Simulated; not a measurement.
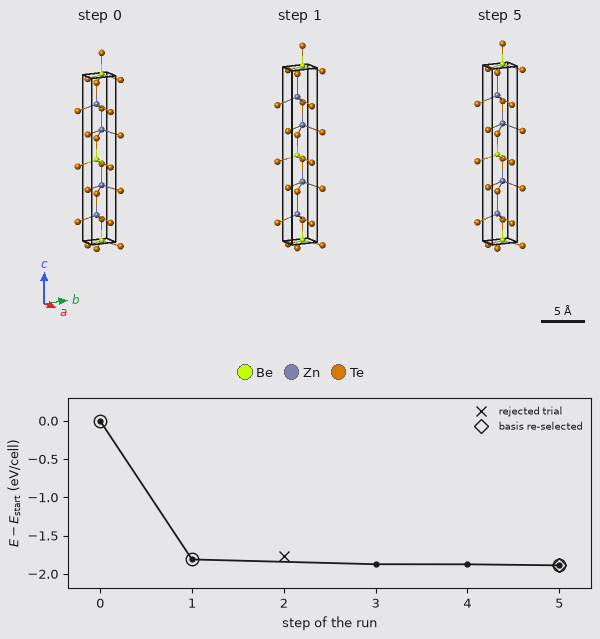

Frames of a relaxation of crystalline BeZn2Te3 (a generated structure, set up in P6_3mc) (coarse preliminary run), marked on the history of the run. A ball-and-stick model of the cell of the calculation, seen slightly off an axis.

Theory: DFT PBE, scalar-relativistic, plane waves, PAW. Settings: plane-wave cutoff 420 eV; k-point mesh 6 × 6 × 1; occupations gaussian; smearing width 0.1 eV; no spin polarisation; cell and atoms relaxed; force threshold 0.04 eV/Å; at most 70 steps.

What happens along the run?

Answer. The largest moves relative to the cell, 0.19 Å, are those of Te atoms. By element the largest moves are Te 0.19 Å, Zn 0.12 Å, Be 0.04 Å. Cell: a = b 4.040 → 4.241 Å (+5.0 %), c 19.842 → 20.995 Å (+5.8 %). Volume +16.6 %. Some distances before and after: Te–Zn 2.454 → 2.636 Å, Te–Zn 2.546 → 2.674 Å, Be–Te 2.454 → 2.560 Å, Be–Te 2.546 → 2.464 Å. Bond angles that change, for instance: Te–Zn–Te 110.8° → 107.1°, Zn–Te–Zn 110.8° → 107.1°, Te–Zn–Te 108.1° → 111.7°. The space group stays P6_3mc (No. 186). After 3 accepted moves (5 points after the start) the energy has fallen by 1.888 eV per cell of the calculation. Largest force component: 1.9 eV/Å at the start, 0.03 eV/Å at the end. Pressure: 11.17 GPa at the start and −0.05 GPa at the end. The line search rejected the trial step at point 2 of the run. The SCF was repeated once at an unchanged geometry on a basis and grid sized afresh for the cell, which shifted the energy by 13.7 meV per cell of the calculation at most. Cost: 59 s on 1 thread of Intel(R) Xeon(R) 6975P-C (Granite Rapids), on a shared host, peak memory 0.65 GiB. From step 0 to 1: Te atoms move most (0.21 Å), volume +14.5 %, energy −1.810 eV per cell of the calculation. From step 1 to 5: Te atoms move most (0.05 Å), volume +1.8 %, energy −77.4 meV per cell of the calculation.
